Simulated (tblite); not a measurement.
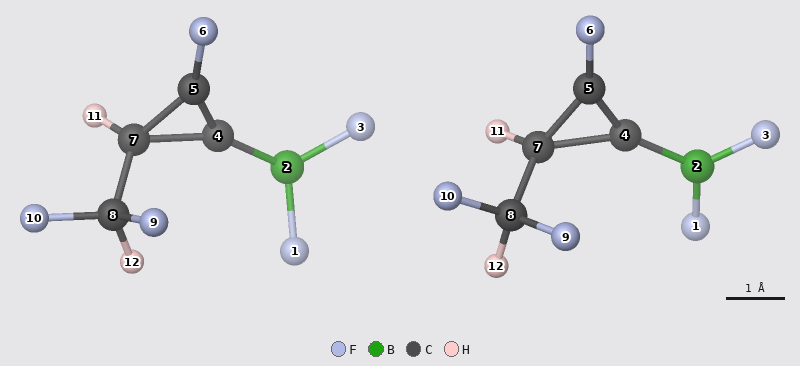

Two geometries of C4H2BF5, drawn at one scale. One is the start of a relaxation, the other its converged end. The picture is a ball-and-stick view, seen at a tilt.

All numbers below come from GFN2-xTB geometry optimisation, gas phase in tblite 0.8.0. 

Which of the two is the end point?

The right one is the relaxed one. The energy falls by 1.316 eV in 101 geometry steps. The atom that moves furthest after the best rigid fit is F10 (0.67 Å). By element the largest moves are F 0.67 Å, H 0.63 Å, B 0.27 Å, C 0.18 Å. Among the contacts that change: F1–B2 1.470 → 1.315 Å, B2–F3 1.456 → 1.313 Å, C5–F6 1.377 → 1.297 Å, B2–C4 1.576 → 1.524 Å. Bond angles that change, for instance: C7–C8–H12 105.7° → 113.0°, C4–C7–C8 111.8° → 119.0°, C8–C7–H11 119.7° → 112.5°. Among other motions, torsion angles change about C7–C8 by about 35°.

The GFN2-xTB geometry optimisation behind this (12 atoms in its input) took 0.93 s (wall time) on one thread of Arm Neoverse N1, with a peak memory of 0.18 GiB. The host was shared with other jobs.
